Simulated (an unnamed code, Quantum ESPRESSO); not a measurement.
# Complex bands of MgSe, rock salt type, lattice constant set to 5.535 Å, part 3 of 3

Aim: how fast states decay in the gap of MgSe, rock salt type, lattice constant set to 5.535 Å.

Quantum ESPRESSO 7.5; plane-wave DFT, LDA, GBRV ultrasoft pseudopotentials; cross-check by the unnamed code with PAW datasets.

So far. Step 2 (SCF with pw.x): The run needed 8 iterations to bring the estimated error under 1e-09 Ry.

The structure was built from a prototype and need not be the compound's stable phase.

### 3. Complex bands with pwcond.x (continued)

Level of this step: complex band structure by pwcond; plane-wave DFT, LDA, GBRV ultrasoft pseudopotentials (Quantum ESPRESSO).

### 4. Complex bands with pwcond.x, with ewind = 2.0 and epsproj = 0.001

A sensitivity test on the input.

Input file cbs.w.in:

```
&inputcond
  outdir = './out'
  prefixl = 'scf'
  band_file = 'cbs.w'
  ikind = 0
  ewind = 2.0
  epsproj = 0.001
  nz1 = 7
  energy0 = 7.44
  denergy = -0.24
/
4
  0.00000000 0.00000000 1.00000000
  0.50000000 0.00000000 1.00000000
  0.50000000 0.50000000 1.00000000
  0.25000000 0.00000000 1.00000000
40
```

Run with:

```bash
OMP_NUM_THREADS=1 mpirun -n 2 pwcond.x -in cbs.w.in > cbs.w.out
```

Numbers of over 12 decimals in the logs are rounded to 6 here.

What it wrote:

```text
[banner, memory and clock lines left out]
Program PWCOND v.7.5 starts
[citation notice left out]

[...]
./out/scf.save/

     IMPORTANT: XC functional enforced from input :
     Exchange-correlation= PZ
                           (   1   1   0   0   0   0   0)
     Any further DFT definition will be discarded
     Please, verify this is what you really want

     Reading collected, re-writing distributed wavefunctions

===== INPUT FILE containing the left lead =====

     GEOMETRY:

     lattice parameter (alat)  =       7.3961  a.u.
     the volume                =     572.1626 (a.u.)^3
     the cross section         =      54.7020 (a.u.)^2
     l of the unit cell        =       1.4142 (alat)
     number of atoms/cell      =            4
     number of atomic types    =            2

     crystal axes: (cart. coord. in units of alat)
               a(1) = (  1.0000  0.0000  0.0000 )
               a(2) = (  0.0000  1.0000  0.0000 )
               a(3) = (  0.0000  0.0000  1.4142 )

   Cartesian axes

     site n.     atom                  positions (alat units)
          1        Mg     tau(  1)=(  0.0000  0.0000  1.4142  )
          2        Se     tau(  2)=(  0.5000  0.5000  1.4142  )
          3        Mg     tau(  3)=(  0.5000  0.5000  0.7071  )
          4        Se     tau(  4)=(  0.0000  0.0000  0.7071  )

     nr1s                      =           30
     nr2s                      =           30
     nr3s                      =           45
     nr1sx                     =           30
     nr2sx                     =           30
     nr3sx                     =           45
     nr1                       =           36
     nr2                       =           36
     nr3                       =           48
     nr1x                      =           36
     nr2x                      =           36
     nr3x                      =           48

 _______________________________
  Radii of nonlocal spheres:

     type       ibeta     ang. mom.          radius (alat units)
       Mg         1         0                    0.2048
       Mg         2         0                    0.2048
       Mg         3         0                    0.2048
       Mg         4         1                    0.2048
       Mg         5         1                    0.2048
       Mg         6         2                    0.2048
       Mg         7         2                    0.2048
       Se         1         0                    0.2445
       Se         2         0                    0.2445
       Se         3         1                    0.2445
       Se         4         1                    0.2445
       Se         5         2                    0.2445
       Se         6         2                    0.2445
----- General information -----

----- Complex band structure calculation -----

     nrx                       =           30
     nry                       =           30
     nz1                       =            7

     energy0               =         7.4E+00
     denergy               =        -2.4E-01
     nenergy               =         40
     ecut2d                =         4.0E+01
     ewind                 =         2.0E+00
     epsproj               =         1.0E-03

     number of k_|| points=    4
                       cryst. coord.
        k(    1) = (   0.0000000   0.0000000), wk =   0.2500000
        k(    2) = (   0.5000000   0.0000000), wk =   0.2500000
        k(    3) = (   0.5000000   0.5000000), wk =   0.2500000
        k(    4) = (   0.2500000   0.0000000), wk =   0.2500000
----- Information about left lead -----

     nocros                   =           37
     noins                    =           37
     norb                     =          111
     norbf                    =          111
     nrz                      =           45

      iorb      type   ibeta   ang. mom.   m       position (alat)
        1        1       1        0        1   taunew(   1)=(  0.0000  0.0000  0.0000)
        2        1       2        0        1   taunew(   2)=(  0.0000  0.0000  0.0000)
[...]
111        2       6        2        5   taunew( 111)=(  0.5000  0.5000  1.4142)
 ngper, shell number =          177          27
 ngper, n2d =          177          43
---  E-Ef =    7.4400000  k =    0.0000000   0.0000000
---  ie =          1  ik =          1
 Nchannels of the left tip =            4
 Right moving states:
   k1(2pi/a)   k2(2pi/a)   E-Ef (eV)
   0.0703110   0.0000000   7.4400000
   0.0703110   0.0000000   7.4400000
  -0.2434681  -0.0000000   7.4400000
  -0.4504314  -0.0000000   7.4400000
 Left moving states:
   k1(2pi/a)   k2(2pi/a)   E-Ef (eV)
  -0.0703110   0.0000000   7.4400000
  -0.0703110   0.0000000   7.4400000
   0.2434681  -0.0000000   7.4400000
   0.4504314  -0.0000000   7.4400000

---  E-Ef =    7.2000000  k =    0.0000000   0.0000000
---  ie =          2  ik =          1
 Nchannels of the left tip =            3
 Right moving states:
   k1(2pi/a)   k2(2pi/a)   E-Ef (eV)
  -0.0940708  -0.0000000   7.2000000
  -0.2685219  -0.0000000   7.2000000
  -0.4773184  -0.0000000   7.2000000
 Left moving states:
   k1(2pi/a)   k2(2pi/a)   E-Ef (eV)
   0.0940708   0.0000000   7.2000000
   0.2685219  -0.0000000   7.2000000
   0.4773184  -0.0000000   7.2000000
[... further energies and points left out ...]
---  E-Ef =   -1.6800000  k =    0.2500000   0.0000000
---  ie =         39  ik =          4
 Nchannels of the left tip =            1
 Right moving states:
   k1(2pi/a)   k2(2pi/a)   E-Ef (eV)
   0.3419347   0.0000000  -1.6800000
 Left moving states:
   k1(2pi/a)   k2(2pi/a)   E-Ef (eV)
  -0.3419347   0.0000000  -1.6800000

---  E-Ef =   -1.9200000  k =    0.2500000   0.0000000
---  ie =         40  ik =          4
 Nchannels of the left tip =            1
 Right moving states:
   k1(2pi/a)   k2(2pi/a)   E-Ef (eV)
   0.2972959   0.0000000  -1.9200000
 Left moving states:
   k1(2pi/a)   k2(2pi/a)   E-Ef (eV)
  -0.2972959   0.0000000  -1.9200000

[...]
```

Hardware: 2 MPI ranks of Intel Xeon Platinum 8488C (Sapphire Rapids), shared host.

The changed values were drawn from a wide range, not chosen for quality; the comparison shows what they did here together.

Beside the run it was changed from:

```
                                       quantity  this run  unchanged run  difference
peak of the smallest κ at the zone centre (Å⁻¹)     0.135          0.135           0
       peak of the smallest κ at (1/2, 0) (Å⁻¹)     0.274          0.275     -0.0010
     peak of the smallest κ at (1/2, 1/2) (Å⁻¹)     0.251          0.251           0
```

The physical values in this table move by up to 0.36 %.

### 5. The same in the unnamed code

A second code with its own PAW datasets, on the same atoms.

Level of this step: plane-wave DFT, LDA, unnamed-code PAW (unnamed code).

Input file input.yaml:

```yaml
crystal:
  lattice:
    - [3.9138360339, 0.0, 0.0]
    - [0.0, 3.9138360339, 0.0]
    - [0.0, 0.0, 5.535]
  atoms:
    - { symbol: Mg, position: [0.0, 0.0, 0.0] }
    - { symbol: Se, position: [0.5, 0.5, 0.0] }
    - { symbol: Mg, position: [0.5, 0.5, 0.5] }
    - { symbol: Se, position: [0.0, 0.0, 0.5] }
kpoints:
  mp_grid: { grid: [6, 6, 6] }
hamiltonian:
  xc: lda
scf:
  occupations: { method: fixed }
  convergence: { dr2_threshold: 1.0e-09 }
output:
  transmission:
    leads: [[0, 0]]
    kpoints: [[0, 0], [0.5, 0], [0.5, 0.5], [0.25, 0]]
    e_range: [-1.92, 7.44]
    de: 0.24
```

Run with:

```bash
dft run input.yaml --threads 2 --pin off --max-ram 4096MiB --backend cpu --events-out ev --progress --plain --runs-dir out
```

What it wrote:

```text
Engine: dft, x86_64-unknown-linux-gnu
Pseudopotentials: kind: paw
Pseudopotential: Mg, paw, valence charge 10, recommended cutoff 420 eV (normal), Mg.paw
Pseudopotential: Se, paw, valence charge 16, recommended cutoff 420 eV (normal), Se.paw
Functional definition: SPW92
  exchange = slater_x
  correlation = pw_c
Crystal: 4 atoms, lattice volume = 84.786 Å³
Basis set: ecut = 420 eV, 1675 PW (Γ)
Bands: 32, of which v1, the nominal top of the filled ones, is band 26 counted from 1 (25 counted from 0)
Symmetry: 32 space group operations
Space group: Fm-3m (ITA 225), of the structure as read, at distance tolerance 4.4e-5 Å
k-points: 40 of 216
Non-local potential: Mg, projectors of the file, l = 0: 3, l = 1: 2, l = 2: 1
Non-local potential: Se, projectors of the file, l = 0: 2, l = 1: 2, l = 2: 3, l = 3: 1
PAW form: soft (Blöchl's): semilocal exchange-correlation on the pseudo side does not see the compensation charge
PAW frozen core: Mg, regenerated for the run's functional, and the local potential with it (the file was generated under x = pbe(κ = 0.804, μ = 0.219515), c = pbe(β = 0.066725))
PAW frozen core: Se, regenerated for the run's functional, and the local potential with it (the file was generated under x = pbe(κ = 0.804, μ = 0.219515), c = pbe(β = 0.066725))
PAW one-centre angular grid: Mg, 110 points (default); XC on 64 Gauss nodes
PAW one-centre angular grid: Se, 590 points (default); XC on 64 Gauss nodes
Initial density: superposition of atomic densities (neutral atoms: chi_scale 0, normalization atom), corrected by the library's trained network
Initial wavefunctions: pseudopotential atomic-orbital guess
Functional: x = slater, c = lda
SCF iter   1: F=—  HF=-14574.802619 eV  |F-HF|=—  |Δ(HF+E_count)|=         —  Δρ=5.68e-3  dr2=1.08e-2  ethr=1.77e-3  ⟨swp⟩=4.8  Hψ=4472  notcnv=0  defer=155
preconditioner: auto → Resta (q_TF=auto, 2.515 Å⁻¹)  ε∞=3.5  [insulator: Δε(μ)=1.577 eV  Ē_g=10.182 eV  n_scr=20 (ndim 8)  ℏωp=16.1 eV  f_vac=0.000  ε∞_Penn≈3.5]
SCF iter   2: F=—  HF=-14574.793995 eV  |F-HF|=—  |Δ(HF+E_count)|=   8.62e-3  Δρ=2.67e-3  dr2=3.24e-3  ethr=2.08e-5  ⟨swp⟩=2.0  Hψ=2720  notcnv=0  defer=160
SCF iter   3: F=—  HF=-14574.792975 eV  |F-HF|=—  |Δ(HF+E_count)|=   1.02e-3  Δρ=6.65e-4  dr2=3.02e-4  ethr=6.23e-6  ⟨swp⟩=2.0  Hψ=2325  notcnv=0  defer=160
SCF iter   4: F=—  HF=-14574.792915 eV  |F-HF|=—  |Δ(HF+E_count)|=   6.04e-5  Δρ=7.69e-5  dr2=6.12e-6  ethr=5.81e-7  ⟨swp⟩=3.0  Hψ=2250  notcnv=0  defer=122
SCF iter   5: F=—  HF=-14574.792905 eV  |F-HF|=—  |Δ(HF+E_count)|=   9.45e-6  Δρ=3.65e-5  dr2=7.50e-7  ethr=1.18e-8  ⟨swp⟩=2.0  Hψ=2170  notcnv=0  defer=70
SCF iter   6: F=—  HF=-14574.792906 eV  |F-HF|=—  |Δ(HF+E_count)|=   8.96e-7  Δρ=1.03e-5  dr2=1.03e-7  ethr=1.44e-9  ⟨swp⟩=2.1  Hψ=2068  notcnv=0  defer=70
SCF iter   7: F=—  HF=-14574.792906 eV  |F-HF|=—  |Δ(HF+E_count)|=   5.80e-8  Δρ=1.81e-6  dr2=4.13e-9  ethr=1.99e-10  ⟨swp⟩=2.0  Hψ=2170  notcnv=0  defer=70
SCF iter   8: F=-14574.792906 eV  HF=-14574.792906 eV  |F-HF|=3.64e-12  |Δ(HF+E_count)|=   1.49e-9  Δρ=2.70e-7  dr2=5.74e-11  ethr=1.92e-12  ⟨swp⟩=8.2  Hψ=5156  notcnv=0
SCF 1 converged in 8 iterations: F = -14574.792906 eV  dr2 = 5.74e-11
  greatest PAW one-centre occupation: 1.000 electrons in one spin orbital (limit 2), on the Mg atom at site 2 (counted from 0), in its partial waves of l = 0
transmission: 9 of 36 steps passed
transmission: 18 of 36 steps passed
transmission: 27 of 36 steps passed
transmission: 36 of 36 steps passed
SCF converged after 8 iterations
Free energy (F): -14574.792906 eV
Harris-Foulkes:  -14574.792906 eV  (|F-HF|=3.64e-12)
Internal energy: -14574.792906 eV  (E = F + TS)
E sigma→0 (E₀):  -14574.792906 eV
Fermi energy:    6.929076 eV
--- Per-component energies (eV) ---
  E_band       = -1443.550689
  E_kinetic    = 393.471745
  E_local      = -7792.675925  (includes V_loc(G=0)·N_el)
  E_nonlocal   = -987.899622
  E_hartree    = 3424.359606
  E_xc         = -266.822969
  E_vxc        = -274.538976  (∫ρ·V_xc dr)
  E_paw        = -4196.459974  (= ΣΔE_a)
  E_vpaw       = 369.374278  (= ΣTr[D̂ρ^β])
  E_aug_tail   = -0.001218  (compensation charges beyond the density's cutoff)
  E_ewald      = -5153.500233
  E_core_change = 4.735683  (= ΣΔE_core)
  E_smearing   = -0.000000  (= −TS)
  E_closure    = -0.000000  (closes the sum)
  Σ components = -14574.792906   (vs F -14574.792906, Δ=0.00e0)
--- Band table (eV; the first three rows and the last of 40) ---
  k-point 0: bands = [... 22 lower, 5.2481, 6.9286, 6.9291, 6.9291, 8.5149, 9.0136, 10.9604, 14.3211, ... 2 higher]
  k-point 1: bands = [... 22 lower, 5.3332, 6.2500, 6.7730, 6.7730, 8.7990, 9.7986, 11.0869, 13.8092, ... 2 higher]
  k-point 2: bands = [... 22 lower, 5.5793, 5.5793, 6.3937, 6.3937, 9.6000, 10.9536, 11.4637, 12.9010, ... 2 higher]
  k-point 39: bands = [... 22 lower, 3.7998, 3.7998, 4.4780, 4.4780, 11.1806, 11.1806, 13.6161, 13.6161, ... 2 higher]
--- Transmission ---
  basis      : 137 plane waves across, 9 finite elements along
  points     : 4, as listed
  energies   : 40 from -1.920000 to 7.440000 eV about the Fermi level, 0.240000 eV apart; the leads are filled to 0.792917 eV, and channels, transmission and decay are at 0.720000 eV
  crystal 0  : Mg2Se2, at the sites [0, 0], period 5.5350 Å: whole cells are its period
    offset         : up to 0.0000 Å between an atom of the period and one for which it stands
    channels       : 0.000000e0 a spin
    conductance    : none, the energies end too early or step too widely for 300 K: set another output.transmission.e_range or a lower de, or, where they end at an eighth of basis.ecutwfc, a higher one
    slowest decay  : 0.1296 /Å at (0.0000, 0.0000)
```

Wall time 25 s (2 threads); peak memory 0.5 GiB.

This step gave:

```
free energy                                      : -14574.7929 eV
gap by band count                                : 1.586 eV
symmetry operations                              : 32
slowest decay at the grid energy nearest mid-gap : 0.1296 Å⁻¹
peak of the smallest κ at the zone centre        : 0.1348 Å⁻¹
peak of the smallest κ at (1/2, 0)               : 0.2757 Å⁻¹
peak of the smallest κ at (1/2, 1/2)             : 0.2513 Å⁻¹
peak of the smallest κ at (1/4, 0)               : 0.2949 Å⁻¹
valence top, on the run's zero                   : 6.929 eV
```

K across = (0, 0) in the cell's reciprocal vectors; values within 0.0025 1/Å of each other count once, columns are sorted by size at each energy, a dash where no further value was kept. The Im kz of the slowest decaying states by energy, zero at the highest filled level of the SCF mesh:

```
energy (eV)  decay 1 (Å⁻¹)  decay 2 (Å⁻¹)  decay 3 (Å⁻¹)
      -1.92          0.312          0.612           1.27
      -1.20          0.554           1.20              -
      -0.48          0.484           1.11              -
       0.00        0.00334          0.428           1.05
       0.24         0.0885          0.218          0.397
       0.96          0.135          0.275          0.388
       1.68          0.105          0.459          0.807
       2.40          0.492          0.673           1.47
       3.12          0.501          0.505           1.40
       3.84          0.232          0.493           1.32
       4.56         0.0953          0.469           1.24
       5.28          0.125          0.429           1.16
       6.00          0.101          0.367           1.06
       6.72          0.269          0.960          0.968
       7.44         0.0514          0.849          0.855
```

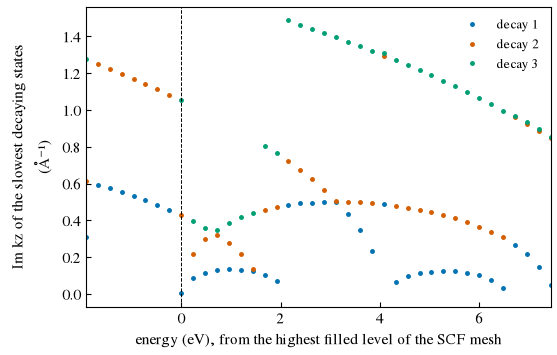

Im kz of the slowest decaying states against energy.

K across = (0, 0) in the cell's reciprocal vectors. Table of Re kz of states that move upwards by energy, zero at the highest filled level of the SCF mesh:

```
energy (eV)  channel 1 (Å⁻¹)  channel 2 (Å⁻¹)  channel 3 (Å⁻¹)  channel 4 (Å⁻¹)
      -0.96           -0.561           -0.561           -0.240                -
       0.00                -                -                -                -
       0.96                -                -                -                -
       1.92            0.205                -                -                -
       2.88            0.191            0.416                -                -
       4.08           -0.499            0.117            0.393                -
       5.04            0.538                -                -                -
       6.00           -0.372                -                -                -
       6.96           -0.336           -0.171            0.562                -
```

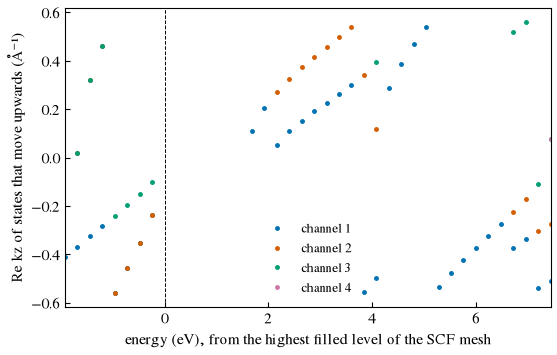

Re kz of states that move upwards, plotted against energy.

K across = (1/2, 0) in the cell's reciprocal vectors; values within 0.0025 1/Å of each other count once, columns are sorted by size at each energy, a dash where no further value was kept. Table of Im kz of the slowest decaying states by energy, zero at the highest filled level of the SCF mesh:

```
energy (eV)  decay 1 (Å⁻¹)  decay 2 (Å⁻¹)  decay 3 (Å⁻¹)
      -1.92          0.982           1.19              -
      -1.20          0.786           1.11              -
      -0.48         0.0615          0.320           1.03
       0.00          0.187          0.648          0.979
       0.24          0.217          0.690          0.951
       0.96          0.266          0.736          0.864
       1.68          0.275          0.730          0.772
       2.40          0.252          0.671          0.699
       3.12          0.183          0.557          0.648
       3.84          0.416          0.579              -
       4.56          0.154          0.486              -
       5.28         0.0798          0.351           1.48
       6.00         0.0510           1.41              -
       6.72         0.0683          0.156           1.33
       7.44          0.138          0.189           1.25
```

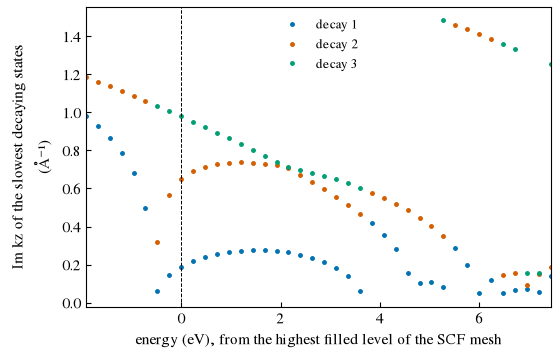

Im kz of the slowest decaying states against energy.

K across = (1/2, 1/2) in the cell's reciprocal vectors; values within 0.0025 1/Å of each other count once, columns are sorted by size at each energy, a dash where no further value was kept. The Im kz of the slowest decaying states by energy, zero at the highest filled level of the SCF mesh:

```
energy (eV)  decay 1 (Å⁻¹)  decay 2 (Å⁻¹)  decay 3 (Å⁻¹)
      -0.96          0.229          0.264              -
       0.00          0.247          0.340              -
       0.96          0.181          0.354              -
       1.92          0.328              -              -
       2.88          0.262              -              -
       4.08              -              -              -
       5.04          0.113              -              -
       6.00          0.105           1.40              -
       6.96           1.27           1.43              -
```

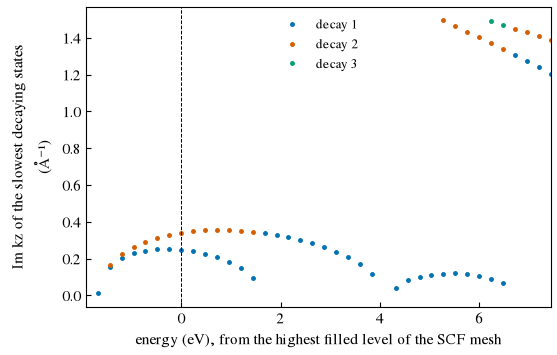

Im kz of the slowest decaying states, plotted against energy.

K across = (1/4, 0) in the cell's reciprocal vectors; values within 0.0025 1/Å of each other count once, columns are sorted by size at each energy, a dash where no further value was kept. Im kz of the slowest decaying states against energy, zero at the highest filled level of the SCF mesh:

```
energy (eV)  decay 1 (Å⁻¹)  decay 2 (Å⁻¹)  decay 3 (Å⁻¹)
      -0.96          0.116          0.819           1.38
       0.00          0.150          0.158          0.695
       0.96          0.275          0.506          0.559
       1.92          0.294          0.391          0.652
       2.88          0.251          0.760           1.02
       4.08         0.0581          0.664          0.856
       5.04          0.104          0.206          0.555
       6.00          0.172          0.317          0.399
       6.96          0.184          0.292              -
```

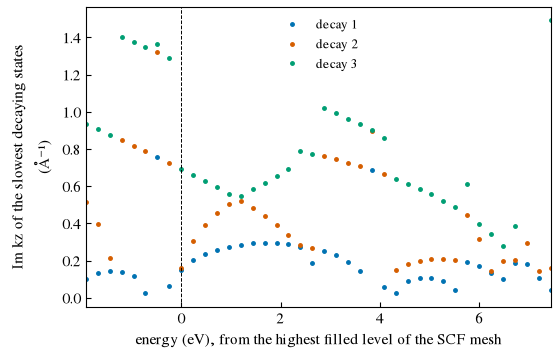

Im kz of the slowest decaying states, plotted against energy.

### 6. By hand

T falls as exp(−2κd). With κ = 0.131 1/Å, 10 Å of barrier pass exp(−2 × 0.131 × 10) = 0.072 of that channel, interfaces aside.

### 7. Results

| Property | Result |
| --- | --- |
| gap on the SCF mesh | 1.58 eV |
| smallest κ at mid-gap among the four k points, at the zone centre | 0.131 Å⁻¹ |
| peak of the smallest κ in the stop band at the zone centre | 0.135 Å⁻¹ |
| peak of the smallest κ in the stop band at (1/2, 0) | 0.275 Å⁻¹ |
| peak of the smallest κ in the stop band at (1/2, 1/2) | 0.251 Å⁻¹ |
| peak of the smallest κ in the stop band at (1/4, 0) | 0.294 Å⁻¹ |
| energy of the peak at the zone centre, over the highest filled level | 0.96 eV |
| peak at the zone centre by the unnamed code | 0.135 Å⁻¹ |

What this shows: With a gap of 1.58 eV on the mesh, the smallest κ at mid-gap among the four k points, at the zone centre is 0.131 Å⁻¹ (LDA, GBRV ultrasoft). For a barrier with the Fermi level at mid-gap the slowest state found, at the zone centre, loses a factor of ten in probability every 8.8 Å or so. Stop bands away from the zone centre are mostly wider than the gap, so their peaks can lie above the conduction bottom. At the zone centre pwcond's peak is 0.135 and the unnamed code's 0.135 1/Å, 0 % apart. The cell is the a/√2 one, turned by 45°, with two primitive cells, so X along [001] folds onto kz = 0. A semilocal gap is too small, often by a third to a half and by more in narrow-gap crystals, so real barriers decay faster. Spin-orbit coupling is left out; depending on the atoms that carry the levels of interest, it can split and shift them by tens to hundreds of meV.

[Logs are printed without paths, hosts, clocks, repeated set-up lines and the standing remarks that a program may print on its own settings, such as how far it seeks lower states.]

[Hosts, paths, dates, database ids (printed as entryN), source tags and the programs' standing remarks are cut or masked in the printed files.]

[Maps of the electrostatic potential energy from the unnamed code leave out the sawtooth potential of an applied field or a dipole correction, so their vacuum need not be flat; planar profiles and work functions include it.]
